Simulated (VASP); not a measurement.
# Converging a slab model of Li(100), part 4 of 5

Wanted: the error that each setting leaves in the work function or ionisation potential of Li(100).

VASP 6.6.1, plane waves and PAW; the level of theory is named at each step.

So far, highest filled level below the vacuum (eV): step 2 (the base run) 3.04; step 3 (another mesh, mesh points along a 2, k-mesh 2×2×1) 3.50; step 13 (another smearing width, SIGMA 0.02) 3.01; step 14 (another smearing width, SIGMA 0.4) 3.05.

## (16) Another level, functional LDA, disp none

This step: LDA; plane waves and PAW (Li) (VASP 6.6.1).

Beside the numerical settings stands the choice of exchange and correlation.

INCAR

```
SYSTEM = Li
PREC = Normal
ENCUT = 350
EDIFF = 1E-06
NELM = 120
ISMEAR = 1
SIGMA = 0.1
LREAL = .FALSE.
ALGO = Normal
GGA = CA
NBANDS = 10
LORBIT = 11
LWAVE = .FALSE.
LCHARG = .FALSE.
KPAR = 4
IDIPOL = 3
LDIPOL = .TRUE.
DIPOL = 0.5 0.5 0.5
LVHAR = .TRUE.
LVACPOTAV = .TRUE.
```

POSCAR

```
Li
1.0
    3.4900000000      0.0000000000      0.0000000000
    0.0000000000      3.4900000000      0.0000000000
    0.0000000000      0.0000000000     28.4700000000
Li
7
Direct
    0.0000000000      0.0000000000      0.3161222339
    0.5000000000      0.5000000000      0.3774148226
    0.0000000000      0.0000000000      0.4387074113
    0.5000000000      0.5000000000      0.5000000000
    0.0000000000      0.0000000000      0.5612925887
    0.5000000000      0.5000000000      0.6225851774
    0.0000000000      0.0000000000      0.6838777661
```

KPOINTS

```
Automatic mesh
0
Gamma
7 7 1
0 0 0
```

PAW data sets: Li (PBE family, release 64).

The run is started by

```console
> mpirun -np 4 vasp_std
```

What it wrote:

```text
[banner, memory and clock lines left out]
running    4 mpi-ranks, on    1 nodes
 distrk:  each k-point on    1 cores,    4 groups
 distr:  one band on    1 cores,    1 groups

 POSCAR found type information on POSCAR Li
 POSCAR found :  1 types and       7 ions
 [... a notice as in an earlier step ...]

 LDA part: xc-table for (Slater(with rela. corr.)+CA(PZ))
 , standard interpolation
 POSCAR, INCAR and KPOINTS ok, starting setup
 FFT: planning ... GRIDC
 FFT: planning ... GRID_SOFT
 FFT: planning ... GRID
 WAVECAR not read
 entering main loop
       N       E                     dE             d eps       ncg     rms          rms(c)
DAV:   1    -0.592639937101E+01   -0.59264E+01   -0.13412E+03   200   0.274E+02
DAV:   2    -0.142358123434E+02   -0.83094E+01   -0.81438E+01   324   0.372E+01
DAV:   3    -0.145997966872E+02   -0.36398E+00   -0.33835E+00   244   0.765E+00
DAV:   4    -0.146132202171E+02   -0.13424E-01   -0.13420E-01   304   0.180E+00
DAV:   5    -0.146136105484E+02   -0.39033E-03   -0.39033E-03   288   0.250E-01    0.164E+00
DAV:   6    -0.136837847730E+02    0.92983E+00   -0.11258E+01   246   0.482E+00    0.140E+00
DAV:   7    -0.134326209806E+02    0.25116E+00   -0.21691E+00   252   0.256E+00    0.537E-01
DAV:   8    -0.133517628479E+02    0.80858E-01   -0.11765E+00   228   0.173E+00    0.494E-01
DAV:   9    -0.133619274150E+02   -0.10165E-01   -0.10946E+00   254   0.163E+00    0.295E-01
DAV:  10    -0.133204945162E+02    0.41433E-01   -0.15722E-01   234   0.641E-01    0.765E-02
DAV:  11    -0.133172398398E+02    0.32547E-02   -0.30427E-02   276   0.361E-01    0.664E-02
DAV:  12    -0.133182274710E+02   -0.98763E-03   -0.35287E-03   214   0.199E-01    0.227E-02
DAV:  13    -0.133186445688E+02   -0.41710E-03   -0.54183E-04   252   0.633E-02    0.200E-02
DAV:  14    -0.133192693770E+02   -0.62481E-03   -0.44060E-04   240   0.453E-02    0.666E-03
DAV:  15    -0.133193811913E+02   -0.11181E-03   -0.76136E-05   284   0.192E-02    0.396E-03
DAV:  16    -0.133194717922E+02   -0.90601E-04   -0.39353E-05   244   0.135E-02    0.167E-03
DAV:  17    -0.133195011971E+02   -0.29405E-04   -0.65164E-06   240   0.575E-03    0.889E-04
DAV:  18    -0.133195072214E+02   -0.60243E-05   -0.33924E-06   218   0.362E-03    0.553E-04
DAV:  19    -0.133195252342E+02   -0.18013E-04   -0.14474E-06   230   0.226E-03    0.491E-04
DAV:  20    -0.133195297339E+02   -0.44997E-05   -0.67785E-07   208   0.159E-03    0.136E-04
DAV:  21    -0.133195317975E+02   -0.20636E-05   -0.23874E-07   192   0.896E-04    0.129E-04
DAV:  22    -0.133195318837E+02   -0.86201E-07   -0.26263E-08   182   0.370E-04
 [... a notice as in an earlier step ...]

   1 F= -.13319532E+02 E0= -.13321309E+02  d E =0.532986E-02
```

It took 3.2 s on 4 MPI ranks of Intel Xeon 6975P-C (Granite Rapids), shared host; peak memory 0.61 GiB.

OUTCAR, selected parts (step 16):

```text
   NELECT =       7.0000    total number of electrons

 E-fermi :  -1.5688

 k-point     1 :       0.0000    0.0000    0.0000
  band No.  band energies     occupation
      1      -4.9190      2.00000
      2      -4.5443      2.00000
      3      -3.8345      2.00000
      4      -2.8960      2.00000
      5      -1.8818      2.00009
      6      -0.8830     -0.00000
      7       0.2230     -0.00000
      8       1.2729      0.00000
      9       1.4491      0.00000
     10       2.3477      0.00000

  Total       -1.5491502     -1.5491502     -1.1405976      0.0000000      0.0000000      0.0000000
  in kB       -7.1575730     -7.1575730     -5.2699282      0.0000000      0.0000000      0.0000000
  external PRESSURE =      -6.5283581 kB  Pullay stress =       0.0000000 kB

 POSITION                                       TOTAL-FORCE (eV/Angst)
 -----------------------------------------------------------------------------------
      0.00000      0.00000      9.00000         0.000000      0.000000      0.031280
      1.74500      1.74500     10.74500         0.000000     -0.000000      0.114394
      0.00000      0.00000     12.49000        -0.000000     -0.000000      0.004070
      1.74500      1.74500     14.23500         0.000000      0.000000      0.000000
      0.00000      0.00000     15.98000        -0.000000     -0.000000     -0.004070
      1.74500      1.74500     17.72500         0.000000      0.000000     -0.114394
      0.00000      0.00000     19.47000        -0.000000      0.000000     -0.031280
 -----------------------------------------------------------------------------------
    total drift:                                0.000000     -0.000000     -0.000000

  FREE ENERGIE OF THE ION-ELECTRON SYSTEM (eV)
  ---------------------------------------------------
  free  energy   TOTEN  =       -13.3195318837 eV

  energy  without entropy=      -13.3248617468  energy(sigma->0) =      -13.32130850

 vacuum level on the upper side and lower side of the slab         1.528         1.528

[... 9 parts as in an earlier step ...]

[... 9 further parts left out ...]
```

The PAW data sets were made with PBE, though LDA sets exist; this is a small mismatch.

Numbers from this step:

```
free energy (TOTEN)                        : -13.32 eV
energy at zero smearing                    : -13.32 eV
Fermi energy                               : -1.569 eV
vacuum levels                              : 1.528, 1.528 eV
work functions of the upper and lower face : 3.097, 3.097 eV
highest filled level below the vacuum      : 3.097 eV
```

Force by atom:

```csv
atom,x (eV/Å),y (eV/Å),z (eV/Å),size
Li1,0.000,0.000,0.031,0.031
Li2,0.000,0.000,0.114,0.114
Li3,0.000,0.000,0.004,0.004
Li4,0.000,0.000,0.000,0.000
Li5,0.000,0.000,-0.004,0.004
Li6,0.000,0.000,-0.114,0.114
Li7,0.000,0.000,-0.031,0.031
```

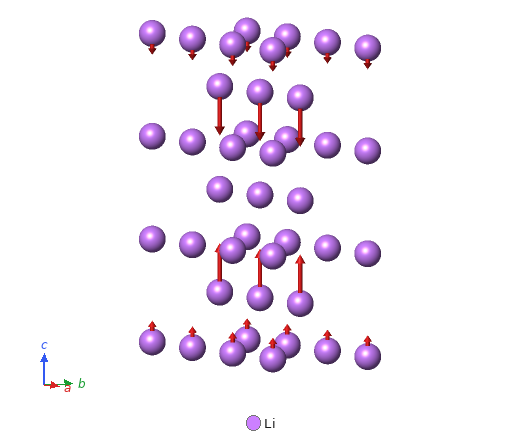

Force as arrows, the longest 0.114 eV/Å. 3×1×1 cells are drawn. Some periodic images of atoms are drawn too.

Against the base run its depth below the vacuum changes by +0.06 eV.

## (17) Another level, functional PBE, disp none

This step: PBE; plane waves and PAW (Li) (VASP 6.6.1).

INCAR: that of step 16 with these lines changed.

```diff
@@ -9,3 +9,3 @@
 ALGO = Normal
-GGA = CA
+GGA = PE
 NBANDS = 10
```

POSCAR is that of step 16.

KPOINTS is that of step 16.

The run is started by

```console
> mpirun -np 4 vasp_std
```

What it wrote:

```text
[banner, memory and clock lines left out]
running    4 mpi-ranks, on    1 nodes
[...]
LDA part: xc-table for (Slater+PW92), standard interpolation
 POSCAR, INCAR and KPOINTS ok, starting setup
[...]
entering main loop
       N       E                     dE             d eps       ncg     rms          rms(c)
DAV:   1    -0.518823816059E+01   -0.51882E+01   -0.13384E+03   200   0.274E+02
DAV:   2    -0.134313329534E+02   -0.82431E+01   -0.80881E+01   306   0.369E+01
DAV:   3    -0.137927759019E+02   -0.36144E+00   -0.33698E+00   246   0.771E+00
DAV:   4    -0.138066881457E+02   -0.13912E-01   -0.13910E-01   322   0.186E+00
[...]
DAV:  20    -0.125609665132E+02   -0.90876E-05   -0.11172E-06   206   0.217E-03    0.151E-04
DAV:  21    -0.125609688846E+02   -0.23714E-05   -0.22945E-07   218   0.933E-04    0.143E-04
DAV:  22    -0.125609693162E+02   -0.43161E-06   -0.77885E-08   172   0.560E-04
 [... a notice as in an earlier step ...]

   1 F= -.12560969E+02 E0= -.12562731E+02  d E =0.528655E-02
```

Wall time 4.2 s (4 MPI ranks); peak memory 0.7 GiB.

Parts of OUTCAR (step 17):

```text
  Total       -0.9522842     -0.9522842     -0.6271727      0.0000000      0.0000000      0.0000000
  in kB       -4.3998600     -4.3998600     -2.8977402      0.0000000      0.0000000      0.0000000
  external PRESSURE =      -3.8991534 kB  Pullay stress =       0.0000000 kB

 POSITION                                       TOTAL-FORCE (eV/Angst)
 -----------------------------------------------------------------------------------
      0.00000      0.00000      9.00000        -0.000000     -0.000000     -0.011639
      1.74500      1.74500     10.74500        -0.000000      0.000000      0.103633
      0.00000      0.00000     12.49000        -0.000000      0.000000      0.006782
      1.74500      1.74500     14.23500        -0.000000     -0.000000     -0.000000
      0.00000      0.00000     15.98000        -0.000000      0.000000     -0.006782
      1.74500      1.74500     17.72500         0.000000     -0.000000     -0.103633
      0.00000      0.00000     19.47000        -0.000000     -0.000000      0.011639
 -----------------------------------------------------------------------------------
    total drift:                               -0.000000     -0.000000     -0.000000

  FREE ENERGIE OF THE ION-ELECTRON SYSTEM (eV)
  ---------------------------------------------------
  free  energy   TOTEN  =       -12.5609693162 eV

  energy  without entropy=      -12.5662558616  energy(sigma->0) =      -12.56273150

[... 2 parts as in an earlier step ...]

[... 1 further part left out ...]
[key lines of the parts left out:]
E-fermi :  -1.4820
```

Against the base run its depth below the vacuum changes by -0.02 eV.

## (18) Another level, functional RPBE, disp none

This step: RPBE; plane waves and PAW (Li) (VASP 6.6.1).

INCAR: that of step 17 with these lines changed.

```diff
@@ -9,3 +9,3 @@
 ALGO = Normal
-GGA = PE
+GGA = RP
 NBANDS = 10
```

POSCAR is that of step 17.

KPOINTS is that of step 17.

The run is started by

```console
> mpirun -np 4 vasp_std
```

What it wrote:

```text
[... set-up lines as in an earlier step ...]
 entering main loop
       N       E                     dE             d eps       ncg     rms          rms(c)
DAV:   1    -0.456717772202E+01   -0.45672E+01   -0.13357E+03   200   0.274E+02
DAV:   2    -0.127877633000E+02   -0.82206E+01   -0.80703E+01   306   0.368E+01
DAV:   3    -0.131442552139E+02   -0.35649E+00   -0.33349E+00   244   0.767E+00
DAV:   4    -0.131578437591E+02   -0.13589E-01   -0.13586E-01   316   0.184E+00
[...]
DAV:  20    -0.119324195233E+02   -0.15096E-04   -0.15728E-06   214   0.248E-03    0.218E-04
DAV:  21    -0.119324210573E+02   -0.15340E-05   -0.20416E-07   228   0.907E-04    0.929E-05
DAV:  22    -0.119324220126E+02   -0.95529E-06   -0.82352E-08   196   0.581E-04
 [... a notice as in an earlier step ...]

   1 F= -.11932422E+02 E0= -.11934147E+02  d E =0.517482E-02
```

Run time: 4.2 s. Hardware: 4 MPI ranks; peak memory 0.7 GiB; 15 s of CPU time.

Parts of OUTCAR (step 18):

```text
  Total       -0.5168600     -0.5168600     -0.2513793      0.0000000      0.0000000      0.0000000
  in kB       -2.3880598     -2.3880598     -1.1614534      0.0000000      0.0000000      0.0000000
  external PRESSURE =      -1.9791910 kB  Pullay stress =       0.0000000 kB

 POSITION                                       TOTAL-FORCE (eV/Angst)
 -----------------------------------------------------------------------------------
      0.00000      0.00000      9.00000         0.000000     -0.000000     -0.043460
      1.74500      1.74500     10.74500        -0.000000      0.000000      0.096560
      0.00000      0.00000     12.49000        -0.000000     -0.000000      0.008191
      1.74500      1.74500     14.23500         0.000000     -0.000000     -0.000000
      0.00000      0.00000     15.98000         0.000000     -0.000000     -0.008191
      1.74500      1.74500     17.72500        -0.000000     -0.000000     -0.096560
      0.00000      0.00000     19.47000        -0.000000      0.000000      0.043460
 -----------------------------------------------------------------------------------
    total drift:                               -0.000000     -0.000000     -0.000000

  FREE ENERGIE OF THE ION-ELECTRON SYSTEM (eV)
  ---------------------------------------------------
  free  energy   TOTEN  =       -11.9324220126 eV

  energy  without entropy=      -11.9375968302  energy(sigma->0) =      -11.93414695

[... 2 parts as in an earlier step ...]

[... 1 further part left out ...]
[key lines of the parts left out:]
E-fermi :  -1.4316
```

Against the base run its depth below the vacuum changes by -0.06 eV.

## (19) Another level, functional optB88-vdW, disp nonlocal

This step: optB88-vdW; plane waves and PAW (Li) (VASP 6.6.1).

INCAR: that of step 18 with these lines changed.

```diff
@@ -9,3 +9,8 @@
 ALGO = Normal
-GGA = RP
+GGA = BO
+AGGAC = 0
+LUSE_VDW = .TRUE.
+PARAM1 = 0.1833333333
+PARAM2 = 0.22
+LASPH = .TRUE.
 NBANDS = 10
```

POSCAR is that of step 18.

KPOINTS is that of step 18.

The run is started by

```console
> mpirun -np 4 vasp_std
```

What it wrote:

```text
[banner, memory and clock lines left out]
running    4 mpi-ranks, on    1 nodes
[...]
|                                                                             |
|               ----> ADVICE to this user running VASP <----                  |
|                                                                             |
|     You have switched on vdW-DFT.                                           |
|     This routine was written and supplied by Jiri Klimes. We recommend      |
|     that you carefully read and cite the following publications:            |
|       J. Klimes, D.R. Bowler, A. Michelides                                 |
|          J. Phys.: Cond Matt. 22 022201 (2010)                              |
|       J. Klimes, D.R. Bowler, A. Michelides                                 |
|          Phys. Rev. B. 83, 195131 (2011)                                    |
|     and references therein.                                                 |
|                                                                             |

 [... a notice as in an earlier step ...]

 LDA part: xc-table for (Slater+PW92), standard interpolation
 POSCAR, INCAR and KPOINTS ok, starting setup
[...]
entering main loop
       N       E                     dE             d eps       ncg     rms          rms(c)
DAV:   1    -0.237425226801E+01   -0.23743E+01   -0.13184E+03   200   0.274E+02
DAV:   2    -0.106131425215E+02   -0.82389E+01   -0.80742E+01   304   0.363E+01
DAV:   3    -0.109753377042E+02   -0.36220E+00   -0.34247E+00   254   0.766E+00
DAV:   4    -0.109889241434E+02   -0.13586E-01   -0.13583E-01   316   0.181E+00
[...]
DAV:  20    -0.977412400921E+01   -0.12809E-04   -0.66816E-06   210   0.754E-03    0.377E-04
DAV:  21    -0.977412864774E+01   -0.46385E-05   -0.42689E-06   204   0.533E-03    0.949E-05
DAV:  22    -0.977412844073E+01    0.20702E-06   -0.16395E-06   204   0.300E-03
 [... a notice as in an earlier step ...]

   1 F= -.97741284E+01 E0= -.97759161E+01  d E =0.536311E-02
```

Run time: 41 s. Hardware: 4 MPI ranks; peak memory 1.6 GiB; 2.7 min of CPU time.

From OUTCAR (step 19):

```text
  Total       -1.0041711     -1.0041711     -0.6397604      0.0000000      0.0000000     -0.0000000
  in kB       -4.6395942     -4.6395942     -2.9558992      0.0000000      0.0000000     -0.0000000
  external PRESSURE =      -4.0783625 kB  Pullay stress =       0.0000000 kB

 POSITION                                       TOTAL-FORCE (eV/Angst)
 -----------------------------------------------------------------------------------
      0.00000      0.00000      9.00000         0.000000     -0.000000     -0.010205
      1.74500      1.74500     10.74500        -0.000000     -0.000000      0.100297
      0.00000      0.00000     12.49000         0.000000      0.000000      0.012418
      1.74500      1.74500     14.23500        -0.000000     -0.000000      0.000000
      0.00000      0.00000     15.98000        -0.000000      0.000000     -0.012418
      1.74500      1.74500     17.72500        -0.000000     -0.000000     -0.100297
      0.00000      0.00000     19.47000        -0.000000     -0.000000      0.010205
 -----------------------------------------------------------------------------------
    total drift:                                0.000000      0.000000      0.000000

  FREE ENERGIE OF THE ION-ELECTRON SYSTEM (eV)
  ---------------------------------------------------
  free  energy   TOTEN  =        -9.7741284407 eV

  energy  without entropy=       -9.7794915544  energy(sigma->0) =       -9.77591615

[... 2 parts as in an earlier step ...]

[... 1 further part left out ...]
[key lines of the parts left out:]
E-fermi :  -1.5219
```

Against the base run its depth below the vacuum changes by +0.07 eV.

(Part 4 of 5 ends here.)

[Lines on the potential files, build, host, timing and source positions are cut from VASP's logs without a mark.]

[Logs are printed without paths, hosts, clocks, repeated set-up lines and the standing remarks that a program may print on its own settings, such as how far it seeks lower states.]

[Hosts, paths, dates, database ids (printed as entryN), source tags and the programs' standing remarks are cut or masked in the printed files.]

[Runs that stopped without an error message from VASP are left out.]

[In band tables of VASP the shares of atoms and orbitals are scaled to a sum of 1 inside the atoms' spheres.]
